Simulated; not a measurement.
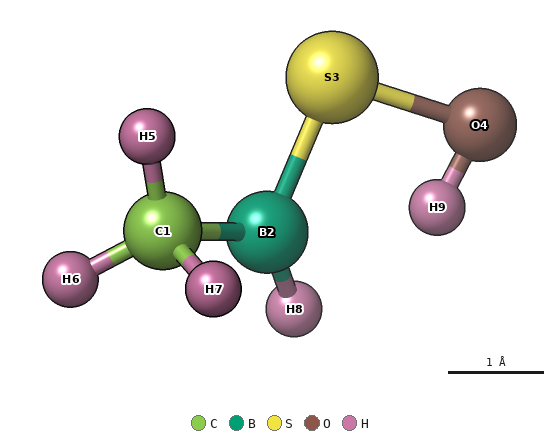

Fig. 1: The input geometry (ball-and-stick view, seen at a tilt; atoms are numbered from 1 in the order of the input).

**CH$_{5}$BOS: geometry relaxation**

CH$_{5}$BOS, computed with RKS PBE-D4/def2-SVP.

The input holds or restrains some coordinates. Figures and captions count atoms from 1; the log counts them from 0 in places.

**Input**
```yaml
crystal:
  periodic: [false, false, false]
  atoms:
    - { symbol: C, position_ang: [-0.413254, 0.995009, -0.621459] }
    - { symbol: B, position_ang: [0.310029, 0.129529, 0.462679] }
    - { symbol: S, position_ang: [-0.495702, -1.441479, 0.370698] }
    - { symbol: O, position_ang: [0.890622, -2.326505, 0.857373] }
    - { symbol: H, position_ang: [-1.279744, 0.497959, -1.106371] }
    - { symbol: H, position_ang: [-0.646987, 2.062955, -0.415563] }
    - { symbol: H, position_ang: [0.396699, 1.007214, -1.3885] }
    - { symbol: H, position_ang: [1.112977, 0.405597, 1.32807] }
    - { symbol: H, position_ang: [1.264776, -1.422325, 0.884099] }
basis:
  gaussian: { orbitals: def2-SVP }
hamiltonian:
  xc: pbe
  dispersion: d4
output:
  forces: true
relax:
  f_tol: 0.02
  max_steps: 50
  escape_saddle: false
  constraints: [{ sites: [1, 2, 3, 8] }, { sites: [0, 1, 2, 3] }]
scf:
  lower_state_search: "off"
```

Machine: 1 thread of Arm Neoverse V2, 24 GiB of memory available, shared host.

Run as:
```bash
dft run input.yaml --threads 1 --pin off --max-ram 2560MiB --backend cpu --events-out ev --progress --plain --runs-dir out
```

**What the program printed**
```
The last accepted step is kept in [file] (removed where the run ends without a failure and the disk answers)
Engine: dft, aarch64-unknown-linux-gnu
Functional definition: PBE
  parameter kappa = 0.804
  parameter beta = 0.06672455060314922
  exchange = pbe_x(kappa = kappa, mu = beta*pi^2/3)
  correlation = pbe_c(beta = beta)
these checks for a lower state are left out or cut short: stability, starts, cluster_reference, orbital_swaps, neighbouring_geometries, increment
950 factors; their error is unknown
mean field evaluation 1: about -14648.5044 eV, gradient 7.0e1 eV
mean field evaluation 2: about -14619.8160 eV, gradient 1.3e2 eV
mean field evaluation 4: about -14659.5211 eV, gradient 1.7e1 eV
mean field evaluation 8: about -14660.1650 eV, gradient 2.6e-1 eV
mean field evaluation 16: about -14660.1245 eV, gradient 5.5e-4 eV
mean field -14660.12448615 eV, -538.7496378767 hartree, gradient 2.8e-6 eV, S^2 0.000000; 0 other end points of the search recorded, 0 dependent functions left out
the calculation of the forces begins
reference -14660.12451378 eV, -538.7496388923 hartree; 20, 20 occupied and 65, 65 virtual orbitals, 950 factors
relax step   1: F+E_penalty+E_count = -14660.28421847 eV  Δ(F+E_penalty+E_count) = +0.000e0 eV  max|allowed force component| = 4.655e-1 eV/Å  Δτ_max = 0.0000 Å  (18 SCF iters, accepted)
these checks for a lower state are left out or cut short: stability, starts, cluster_reference, orbital_swaps, neighbouring_geometries, increment
950 factors; their error is unknown
mean field -14660.22466582 eV, -538.7533194118 hartree, gradient 3.0e-6 eV, S^2 0.000000; 0 other end points of the search recorded, 0 dependent functions left out
the calculation of the forces begins
reference -14660.22469338 eV, -538.7533204244 hartree; 20, 20 occupied and 65, 65 virtual orbitals, 950 factors
relax step   2: F+E_penalty+E_count = -14660.38441875 eV  Δ(F+E_penalty+E_count) = -1.002e-1 eV  max|allowed force component| = 3.888e-1 eV/Å  Δτ_max = 0.1996 Å  (18 SCF iters, accepted)
these checks for a lower state are left out or cut short: stability, starts, cluster_reference, orbital_swaps, neighbouring_geometries, increment
950 factors; their error is unknown
mean field evaluation 32: about -14660.2647 eV, gradient 9.1e-5 eV
mean field -14660.26470907 eV, -538.7547909741 hartree, gradient 1.9e-6 eV, S^2 0.000000; 0 other end points of the search recorded, 0 dependent functions left out
the calculation of the forces begins
reference -14660.26473666 eV, -538.7547919879 hartree; 20, 20 occupied and 65, 65 virtual orbitals, 950 factors
relax step   3: F+E_penalty+E_count = -14660.42455433 eV  Δ(F+E_penalty+E_count) = -4.014e-2 eV  max|allowed force component| = 2.849e-1 eV/Å  Δτ_max = 0.1938 Å  (19 SCF iters, accepted)
these checks for a lower state are left out or cut short: stability, starts, cluster_reference, orbital_swaps, neighbouring_geometries, increment
950 factors; their error is unknown
mean field -14660.27068304 eV, -538.7550105135 hartree, gradient 2.0e-6 eV, S^2 0.000000; 0 other end points of the search recorded, 0 dependent functions left out
the calculation of the forces begins
reference -14660.27071063 eV, -538.7550115273 hartree; 20, 20 occupied and 65, 65 virtual orbitals, 950 factors
relax step   4: F+E_penalty+E_count = -14660.43056664 eV  Δ(F+E_penalty+E_count) = -6.012e-3 eV  max|allowed force component| = 8.898e-2 eV/Å  Δτ_max = 0.0570 Å  (21 SCF iters, accepted)
these checks for a lower state are left out or cut short: stability, starts, cluster_reference, orbital_swaps, neighbouring_geometries, increment
950 factors; their error is unknown
mean field -14660.27154078 eV, -538.7550420346 hartree, gradient 2.0e-6 eV, S^2 0.000000; 0 other end points of the search recorded, 0 dependent functions left out
the calculation of the forces begins
reference -14660.27156837 eV, -538.7550430486 hartree; 20, 20 occupied and 65, 65 virtual orbitals, 950 factors
relax step   5: F+E_penalty+E_count = -14660.43143653 eV  Δ(F+E_penalty+E_count) = -8.699e-4 eV  max|allowed force component| = 1.080e-2 eV/Å  Δτ_max = 0.0272 Å  (22 SCF iters, accepted)
```

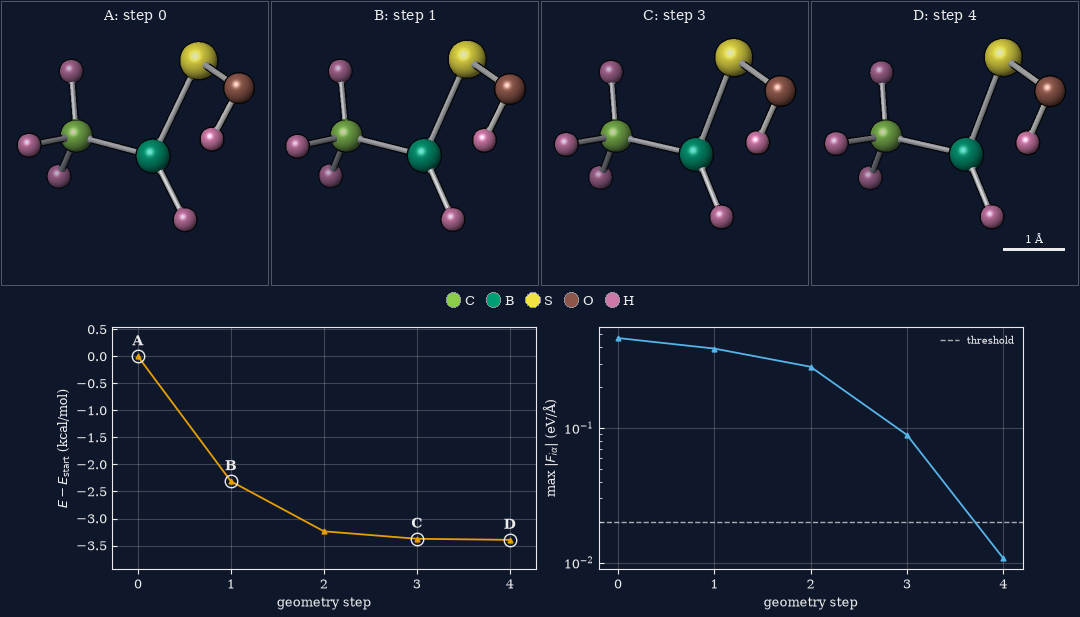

Fig. 2: Frames of the restrained relaxation (ball-and-stick view, seen at a tilt) above the curves, on which the letters mark them (the first geometry is step 0 here and step 1 in the log).

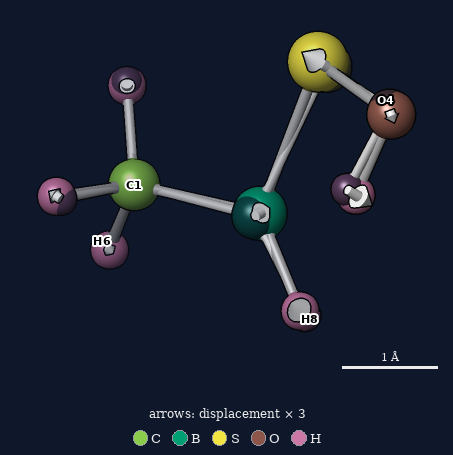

Fig. 3: Start (faint) and end (solid) with the displacements as white arrows, magnified 3 times (ball-and-stick view, seen at a tilt). The two geometries are laid on each other by the best rigid fit. Over 4 geometry steps the energy falls by 3.39 kcal/mol. Largest force component: 0.47 eV/Å at the start, 0.011 eV/Å at the end. The largest moves after the best rigid fit, 0.14 Å, are those of S3, H8 and H9. Largest moves by element: H 0.14 Å, S 0.14 Å, B 0.10 Å, O 0.05 Å, C 0.02 Å. Among the contacts that change: B2–H8 1.212 → 1.218 Å. Among the angles that change: B2–C1–H7 98.4° → 105.5°, B2–C1–H6 120.0° → 116.8°. (Atoms are counted from 1 in the order of the input.)

```
Total energy: -14660.43146412 eV, -538.7609191092 hartree
Atom 0 at    -0.413254     0.995009    -0.621459 Å, force     0.085029     1.348058     0.073248 eV/Å
Atom 1 at     0.310029     0.129529     0.462679 Å, force    -1.433376     0.135649    -1.170071 eV/Å
Atom 2 at    -0.495702    -1.441479     0.370698 Å, force    -0.289322    -0.355864     0.113461 eV/Å
Atom 3 at     0.890622    -2.326505     0.857373 Å, force    -0.455697    -0.406455     0.316964 eV/Å
Atom 4 at    -1.402523     0.594549    -0.925062 Å, force     0.005799     0.003976     0.004940 eV/Å
Atom 5 at    -0.527066     2.079402    -0.402947 Å, force    -0.000738    -0.005752     0.000161 eV/Å
Atom 6 at     0.234173     0.939763    -1.528184 Å, force    -0.010805    -0.002670     0.008801 eV/Å
Atom 7 at     1.369936     0.289869     1.040283 Å, force     0.004174     0.000316     0.005655 eV/Å
Atom 8 at     1.264776    -1.422325     0.884099 Å, force     2.094936    -0.717258     0.646840 eV/Å
Dipole moment:    -0.032111     0.403316    -0.133925 e Å
Checks for a lower state left out: stability, starts, cluster_reference, orbital_swaps, neighbouring_geometries, increment
```

**Trajectory as extended XYZ (Å, eV, eV/Å), 5 frames, from step=1 to step=5**
```
9
Properties=species:S:1:pos:R:3:forces:R:3 step=1 energy=-14660.28422
C    -0.4133    0.9950   -0.6215    0.4000   1.0480  -0.0101
B     0.3100    0.1295    0.4627   -2.3648   0.5741  -0.3375
S    -0.4957   -1.4415    0.3707   -0.2908  -0.4107  -0.3068
O     0.8906   -2.3265    0.8574   -0.3196  -0.4017   0.4375
H    -1.2797    0.4980   -1.1064    0.0457   0.0493   0.0577
H    -0.6470    2.0630   -0.4156    0.0495  -0.1109   0.0849
H     0.3967    1.0072   -1.3885   -0.0591   0.1269  -0.3277
H     1.1130    0.4056    1.3281    0.4655  -0.1092  -0.3073
H     1.2648   -1.4223    0.8841    2.0735  -0.7659   0.7094
9
Properties=species:S:1:pos:R:3:forces:R:3 step=2 energy=-14660.38442
C    -0.4133    0.9950   -0.6215    0.4271   1.1164  -0.1306
B     0.3100    0.1295    0.4627   -1.6559   0.4209  -0.5181
S    -0.4957   -1.4415    0.3707   -0.2596  -0.3704  -0.1082
O     0.8906   -2.3265    0.8574   -0.3805  -0.4097   0.3836
H    -1.3039    0.5114   -1.0729   -0.0158   0.0520   0.0819
H    -0.6336    2.0591   -0.3921    0.0105  -0.0168   0.0378
H     0.3550    1.0167   -1.4378   -0.1400   0.0823  -0.0432
H     1.2636    0.3569    1.2066   -0.0690  -0.1332  -0.3888
H     1.2648   -1.4223    0.8841    2.0832  -0.7416   0.6856
9
Properties=species:S:1:pos:R:3:forces:R:3 step=3 energy=-14660.42455
C    -0.4133    0.9950   -0.6215    0.1635   1.2255  -0.1706
B     0.3100    0.1295    0.4627   -1.2036   0.1986  -0.9688
S    -0.4957   -1.4415    0.3707   -0.2541  -0.3517   0.0869
O     0.8906   -2.3265    0.8574   -0.4545  -0.4185   0.3279
H    -1.3670    0.5500   -0.9870    0.1140   0.1075   0.0823
H    -0.5801    2.0682   -0.3840   -0.0098  -0.0072  -0.0079
H     0.2838    0.9891   -1.5031   -0.1661   0.0112   0.1688
H     1.3759    0.2980    1.0600   -0.2849  -0.0516  -0.1699
H     1.2648   -1.4223    0.8841    2.0953  -0.7137   0.6512
9
Properties=species:S:1:pos:R:3:forces:R:3 step=4 energy=-14660.43057
C    -0.4133    0.9950   -0.6215    0.1099   1.3127  -0.0333
B     0.3100    0.1295    0.4627   -1.3825   0.1415  -1.1395
S    -0.4957   -1.4415    0.3707   -0.2789  -0.3535   0.1109
O     0.8906   -2.3265    0.8574   -0.4571  -0.4103   0.3185
H    -1.3923    0.5800   -0.9457    0.0602   0.0464   0.0351
H    -0.5429    2.0766   -0.3967   -0.0076  -0.0171  -0.0044
H     0.2514    0.9558   -1.5212   -0.0784   0.0018   0.0890
H     1.3738    0.2896    1.0399   -0.0603  -0.0049  -0.0229
H     1.2648   -1.4223    0.8841    2.0947  -0.7166   0.6466
9
Properties=species:S:1:pos:R:3:forces:R:3 step=5 energy=-14660.43144
C    -0.4133    0.9950   -0.6215    0.0850   1.3481   0.0732
B     0.3100    0.1295    0.4627   -1.4334   0.1356  -1.1701
S    -0.4957   -1.4415    0.3707   -0.2893  -0.3559   0.1135
O     0.8906   -2.3265    0.8574   -0.4557  -0.4065   0.3170
H    -1.4025    0.5945   -0.9251    0.0058   0.0040   0.0049
H    -0.5271    2.0794   -0.4029   -0.0007  -0.0058   0.0002
H     0.2342    0.9398   -1.5282   -0.0108  -0.0027   0.0088
H     1.3699    0.2899    1.0403    0.0042   0.0003   0.0057
H     1.2648   -1.4223    0.8841    2.0949  -0.7173   0.6468
```

**Results in brief**

| quantity | value |
| --- | --- |
| outcome | converged under the restraints of the input |
| total energy | −14660.4315 eV |
| mean-field energy | −14660.2716 eV |
| largest force (length of the vector) at the end, held atoms and coordinates included | 2.307 eV/Å |
| wall time | 8 s |
| peak memory | 0.14 GiB |
